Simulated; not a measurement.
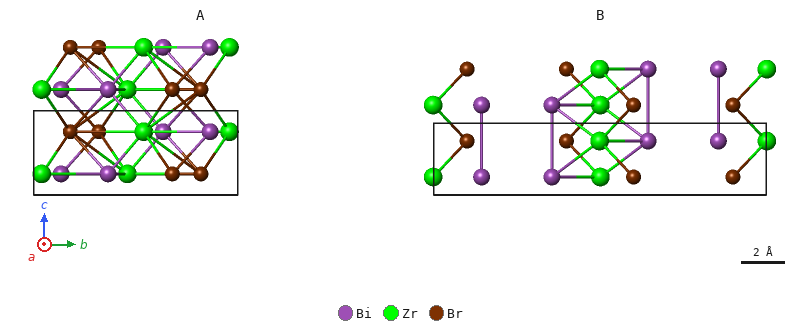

Two geometries of solid ZrBiBr (a generated structure, set up in Pnma), drawn at one scale. One is the start of a relaxation, the other its converged end. The picture is a ball-and-stick view of the cell of the calculation, repeated 1 × 1 × 2 with one cell outlined, seen along the a axis.

The calculation used DFT, PAW plane waves, PBE. Settings: plane-wave cutoff 420 eV; k-point mesh 4 × 3 × 7; occupations fermi dirac; smearing width 0.0986 eV; no spin polarisation; cell and atoms relaxed; force threshold 0.03 eV/Å; at most 60 steps.

**Which one is relaxed?**

Structure B is the relaxed one. The start is a swapped structure. Over 31 accepted moves (39 points after the start) the energy falls by 13.335 eV per cell of the calculation. The largest force component goes from 4 to 0.0017 eV/Å. The pressure goes from 18.46 to −0.01 GPa. The line search rejected the trial steps at points 9, 12, 15, 20, 21 of the run, counted from 0. At 3 points the geometry stayed and the basis and grid were re-selected for the new cell (energy shift of 0.776 eV per cell of the calculation at most each time). The largest moves relative to the cell, 1.29 Å, are those of Br atoms. Largest moves by element: Br 1.29 Å, Zr 0.67 Å, Bi 0.56 Å. The drawn cell changes as follows: a 7.949 → 7.121 Å (−10.4 %), b 9.614 → 15.680 Å (+63.1 %), c 3.974 → 3.388 Å (−14.7 %); the volume changes by +24.6 %. Among the contacts that change: Br–Zr 3.775 → 6.830 Å, Br–Zr 3.745 → 6.342 Å, Bi–Zr 3.379 → 5.795 Å, Bi–Br 2.827 → 4.341 Å. Near contacts open: Bi–Br (2.83 → 4.34 Å), Bi–Zr (3.38 → 5.80 Å). Among the angles between lasting bonds that change: Bi–Zr–Br 120.8° → 85.7°, Bi–Zr–Bi 97.2° → 67.6°, Zr–Bi–Zr 97.2° → 67.6°. The space group stays Pnma (No. 62).

Timing: the run behind this (12 atoms in its input) took 41 min on 2 threads of Arm Neoverse N1, with a peak memory of 1.1 GiB. The command was `dft run input.yaml --threads 2 --pin off --max-ram 2560MiB --backend cpu --events-out ev --progress --plain --runs-dir out`. The host was shared with other jobs. The program was a development build.
